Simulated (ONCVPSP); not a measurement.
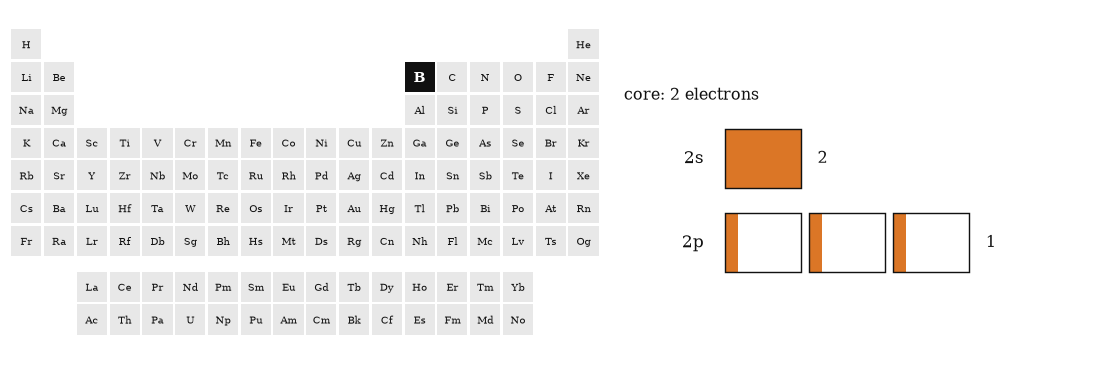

Fig. 1: Left, the place of boron in the periodic table; right, the valence shells of the reference configuration: a box for each of the 2l + 1 orbitals, shaded by the share of the shell that is filled, with the electron count at the right.

# B: pseudopotential generation

Boron (B, Z = 5), core [He], reference valence 2s2 2p1, valence charge 3. Computed at this level: ONCV potential, PBEsol, scalar-relativistic, made with ONCVPSP 4.0.1.

## Summary

- outcome: generated, with a ghost state
- cutoffs needed: 12 Ha and 56 Ha (the cutoffs at which the residual kinetic energy of the hardest occupied pseudo-wave falls to 1 and 0.1 mHa per electron)
- ghost test: GHOST(-) flagged for s at -132.3 eV; no localised positive-energy state flagged (flags above 300 eV left out)
- largest excitation error: +84 meV (all-electron minus pseudo) for 2s1 2p0, out of 4 test configurations
- rms error of d²Exc/dni dnj: 1.93 mHa without and 1.19 mHa with the model core
- range over which the phases arctan(r R′/R) at the test radius agree within 0.05 rad (a looser test near the poles than one of phase shifts): s: over the whole range computed; p: up to about 1.0 Ha; d: not judged, local potential alone; f: not judged, local potential alone
- hardware: 1 CPU thread, shared host
- wall time: 2.4 s

## Notes

The potential has a bound ghost state, so it can't be used as it stands.

## Input file
```
# ATOM AND REFERENCE CONFIGURATION
# atsym  z   nc   nv     iexc    psfile
  B 5.00    1    2  -116133      upf
#
#   n    l    f
    1    0    2.00
    2    0    2.00
    2    1    1.00
#
# PSEUDOPOTENTIAL AND OPTIMIZATION
# lmax
    1
#
#   l,   rc,      ep,       ncon, nbas, qcut
    0    1.20    0.00    4    7    4.40
    1    2.25    0.00    5    9    5.70
#
# LOCAL POTENTIAL
# lloc, lpopt,  rc(5),   dvloc0
    4    5    0.85    2.00
#
# VANDERBILT-KLEINMAN-BYLANDER PROJECTORs
# l, nproj, debl
    0    3    2.30
    1    1    3.50
#
# MODEL CORE CHARGE
# icmod, fcfact, rcfact
    1    0.50    0.00
#
# LOG DERIVATIVE ANALYSIS
# epsh1, epsh2, depsh
   -2.00    5.00    0.02
#
# OUTPUT GRID
# rlmax, drl
    6.00    0.01
#
# TEST CONFIGURATIONS
# ncnf
    4
# nvcnf
#   n    l    f
    2
    2    0    2.00
    2    1    0.00
#
    2
    2    0    1.00
    2    1    0.00
#
    2
    2    0    2.00
    2    1    0.50
#
    2
    2    0    1.00
    2    1    1.00
#
```

Command:
```bash
oncvpsp.x < B.dat > B.out
```

## Log (extracts)
```
ONCVPSP  (Optimized Norm-Conservinng Vanderbilt PSeudopotential)
scalar-relativistic version 4.0.1

#   n    l    f        energy (Ha)
    1    0    2.00    -6.5983106E+00
    2    0    2.00    -3.4401757E-01
    2    1    1.00    -1.3065645E-01

Reference configufation results
  iterations    23
  all-electron total energy (Ha)   -2.44697267D+01

Begin loop to  construct optimized pseudo wave functions
and semi-local pseudopoentials for all angular momenta

   Wellstate for l =  0  n =  3
     eigenvalue =   1.9560
     asymptotic potential =   2.4560
     half-point radius =  2.2588

   Wellstate for l =  0  n =  4
     eigenvalue =   4.2560
     asymptotic potential =   4.7560
     half-point radius =  2.5062

Calculating optimized projector #   1

 for l=   0

    Fraction of norm inside rc  0.182953
    Optimizing pswf for qcut=   4.41 a_B^-1,  ecut=   9.71 Ha
    Residual kinetic energy error=  2.77D-03 Ha

    Energy error per electron        Cutoff
         Ha          eV             Ha
         0.01000     0.27211        6.72
         0.00100     0.02721       12.37
         0.00010     0.00272       55.80
         0.00001     0.00027       74.92

Calculating optimized projector #   2

 for l=   0

    Fraction of norm inside rc  0.177783
    Optimizing pswf for qcut=   4.41 a_B^-1,  ecut=   9.71 Ha
    Residual kinetic energy error=  1.97D-02 Ha

    Energy error per electron        Cutoff
         Ha          eV             Ha
         0.01000     0.27211       11.67
         0.00100     0.02721       93.70
         0.00010     0.00272      119.40
         0.00001     0.00027      156.32

Calculating optimized projector #   3

 for l=   0

    Fraction of norm inside rc  0.095478
    Optimizing pswf for qcut=   4.41 a_B^-1,  ecut=   9.71 Ha
    Residual kinetic energy error=  6.78D-02 Ha

    Energy error per electron        Cutoff
         Ha          eV             Ha
         0.01000     0.27211       13.82
         0.00100     0.02721      136.28
         0.00010     0.00272      164.83
         0.00001     0.00027      214.16

Calculating optimized projector #   1

 for l=   1

    Fraction of norm inside rc  0.570928
    Optimizing pswf for qcut=   5.70 a_B^-1,  ecut=  16.26 Ha
    Residual kinetic energy error=  5.51D-06 Ha

    Energy error per electron        Cutoff
         Ha          eV             Ha
         0.01000     0.27211        7.23
         0.00100     0.02721       10.65
         0.00010     0.00272       13.29
         0.00001     0.00027       16.02

Construct Vanderbilt / Kleinmman-Bylander projectors

B matrix Hermiticity error, ll=   0
   1   2    8.9668E-05
   1   3   -1.6764E-04
   2   3    1.1169E-04

  Orthonormal projector coefficients -7.0934E+01  8.7164E+00  1.8351E+00

Model core correction analysis
  based on d2Exc/dn_idn_j

d2excae - all-electron derivatives

   -4.022745D-02   -3.067029D-02
   -3.138906D-02   -2.527083D-02

d2excps - pseudofunction derivatives with no core correction

   -4.080981D-02   -3.281965D-02
   -3.353630D-02   -2.757184D-02

rms 2nd derivative error    1.927706E-03

Polynomial model core charge

d2excps - pseudofunction derivatives with core correction

   -4.008750D-02   -3.206570D-02
   -3.278362D-02   -2.659762D-02

rms 2nd derivative error    1.190790E-03

Pseudoatom total energy   -2.584431

Diagnostic tests using Vanderbilt-Kleinman-Bylander pseudopotentials
  1 or more projectors used as specified by nproj input data

   l    rcore       rmatch      e in        delta e   norm test  slope test

   0   1.2071562   1.2438081  -0.3440176  -0.0000009   1.0000160   1.0000081
   0   1.2071562   1.2438081   1.9559824   0.0000140   1.0001481   1.0001481
   0   1.2071562   1.2438081   4.2559824   0.0000013   1.0002315   1.0002315

   1   2.2623066   2.3309951  -0.1306564  -0.0000005   0.9999997   1.0000050

 Testing for bound ghosts
   n   l    E NL Schr. Eq   E Basis Diag.   E Cutoff

       0                       -4.863692    178.35  WARNING - GHOST(-)
   1   0       -0.344019       -0.282580    178.35

   2   1       -0.130657       -0.127283     58.95

 Testing for highly-localized positive-energy ghosts
       l    <radius>/rc     E Basis Diag.   E Cutoff

       0        0.482614       65.935935    178.35  WARNING - GHOST(+)

Test configuration 0

   n   l     f        eae           eps        diff
   1   0  2.0000   -6.59831055
   2   0  2.0000   -0.34401757   -0.34401852   -9.49D-07
   2   1  1.0000   -0.13065645   -0.13065691   -4.60D-07

    Total energies and differences
      AE_ref= -2.44697267D+01  AE_tst= -2.44697267D+01  dif=  0.00D+00
      PS_ref= -2.58443093D+00  PS_tst= -2.58443093D+00  dif=  4.44D-16
      PSP excitation error= -4.44D-16

Test configuration 1

   n   l     f        eae           eps        diff
   1   0  2.0000   -7.07542929
   2   0  2.0000   -0.71213256   -0.71075004    1.38D-03

    Total energies and differences
      AE_ref= -2.44697267D+01  AE_tst= -2.41706085D+01  dif=  2.99D-01
      PS_ref= -2.58443093D+00  PS_tst= -2.28607025D+00  dif=  2.98D-01
      PSP excitation error=  7.58D-04

Test configuration 2

   n   l     f        eae           eps        diff
   1   0  2.0000   -7.71810875
   2   0  1.0000   -1.14948505   -1.14594214    3.54D-03

    Total energies and differences
      AE_ref= -2.44697267D+01  AE_tst= -2.32422603D+01  dif=  1.23D+00
      PS_ref= -2.58443093D+00  PS_tst= -1.36006369D+00  dif=  1.22D+00
      PSP excitation error=  3.10D-03

Test configuration 3

   n   l     f        eae           eps        diff
   1   0  2.0000   -6.81220709
   2   0  2.0000   -0.51548085   -0.51523944    2.41D-04
   2   1  0.5000   -0.29434206   -0.29381136    5.31D-04

    Total energies and differences
      AE_ref= -2.44697267D+01  AE_tst= -2.43647926D+01  dif=  1.05D-01
      PS_ref= -2.58443093D+00  PS_tst= -2.47959031D+00  dif=  1.05D-01
      PSP excitation error=  9.35D-05

Test configuration 4

   n   l     f        eae           eps        diff
   1   0  2.0000   -7.09012001
   2   0  1.0000   -0.71594976   -0.71664228   -6.93D-04
   2   1  1.0000   -0.49113128   -0.49080946    3.22D-04

    Total energies and differences
      AE_ref= -2.44697267D+01  AE_tst= -2.39455247D+01  dif=  5.24D-01
      PS_ref= -2.58443093D+00  PS_tst= -2.05994172D+00  dif=  5.24D-01
      PSP excitation error= -2.87D-04
```

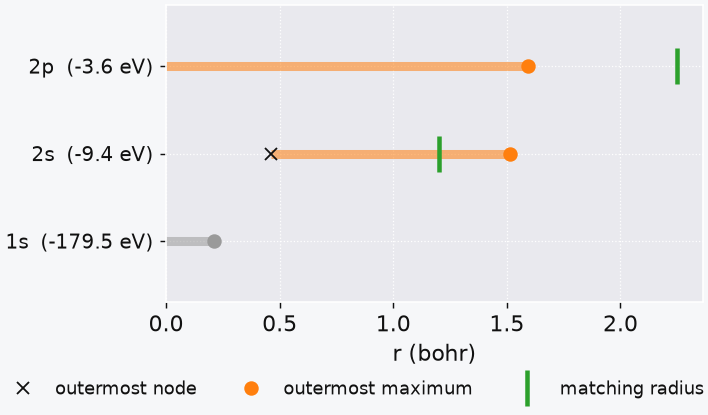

Fig. 2: Outer shells of the all-electron reference atom: each bar runs from the outermost node (or the nucleus) to the outermost maximum of u(r); the tick is the radius chosen for the pseudo-wave. Shells without a tick have no pseudo-wave of their own. Levels, nodes and maxima are from ld1.x, scalar-relativistic.

- Radii against the shells: 2s: 1.20 bohr, between node and maximum; 2p: 2.25 bohr, outside the maximum.

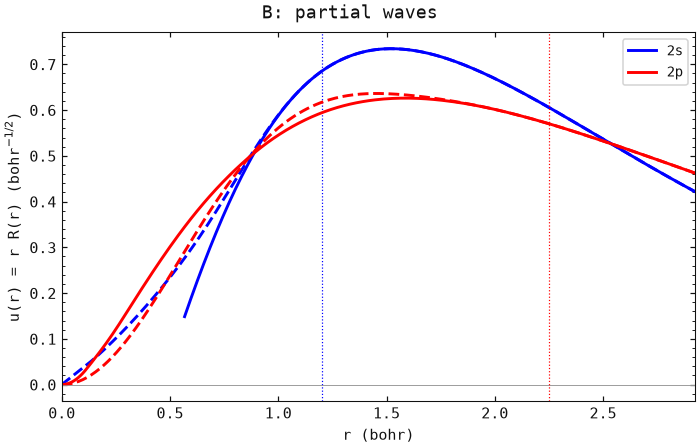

Fig. 3: Partial waves u(r) = r R(r), all-electron (solid) and pseudo (dashed). Dotted lines mark the matching radii. The innermost oscillations of some all-electron curves aren't drawn. Pseudo-waves: 2s has no node; 2p has no node.

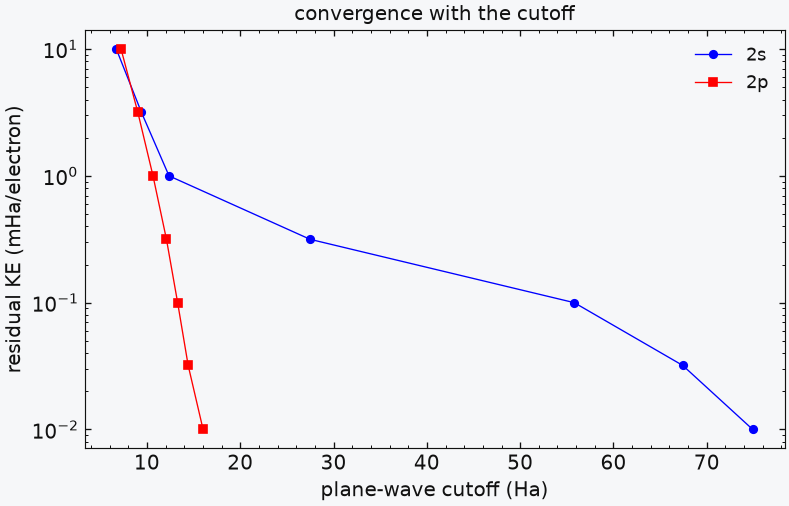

Fig. 4: Residual kinetic energy of the pseudo-waves (the first of each channel, and further valence shells) beyond the plane-wave cutoff, as the generator prints it.

- Cutoffs for 1 mHa per electron: 2s: 12 Ha; 2p: 11 Ha.
- Hardest wave at 1 mHa per electron: 2s, with rc = 1.20 bohr and qcut = 4.4 1/bohr. The optimisation minimises, but can't always remove, the kinetic energy above qcut²/2 = 9.7 Ha, and a larger rc would as a rule soften the wave at some cost in transferability.
- Cutoffs for the occupied states: 12 Ha for 1 mHa and 56 Ha for 0.1 mHa per electron. The first is set by 2s. The potential isn't sound: its ghost test gives GHOST(-) flagged for s at -132.3 eV; no localised positive-energy state flagged (flags above 300 eV left out).

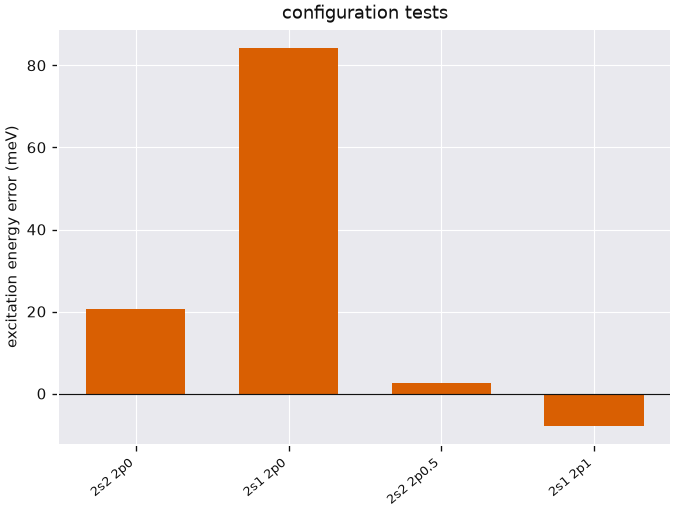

Fig. 5: Errors, all-electron minus pseudo, of the energies of valence configurations relative to the unpolarised reference 2s2 2p1.

- Worst configuration: 2s1 2p0 (charge +2): the error is +84 meV on an all-electron energy of +33.40 eV relative to the reference, or 0.25 %.
- Configurations within 10 meV and within 50 meV: 2 and 3 of 4.

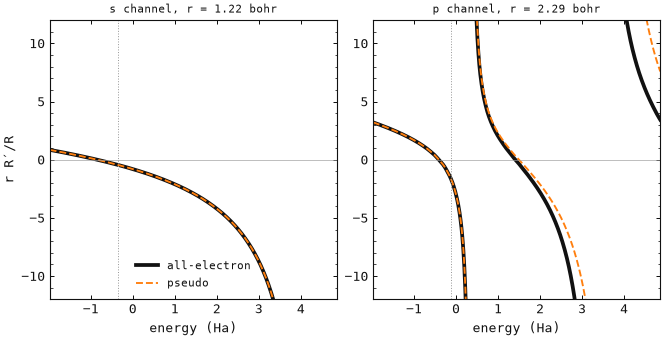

Fig. 6: Logarithmic derivatives r R′/R at the test radius against energy, all-electron atom (solid) and pseudo-atom (dashed). Here R(r) is the radial function. The dotted line marks the reference energy of the channel. Not drawn: d: not judged; f: not judged.

- Zeros of the logarithmic derivative: s: all-electron -0.8 Ha, pseudo -0.8 Ha; p: all-electron -0.4 and 1.4 Ha, pseudo -0.4 and 1.5 Ha.
- Ghost states: the plot shows none: pseudo and all-electron curves have the same branches in all channels drawn. The separate test gives: GHOST(-) flagged for s at -132.3 eV; no localised positive-energy state flagged (flags above 300 eV left out). The bound ghosts lie below the range of the plot.
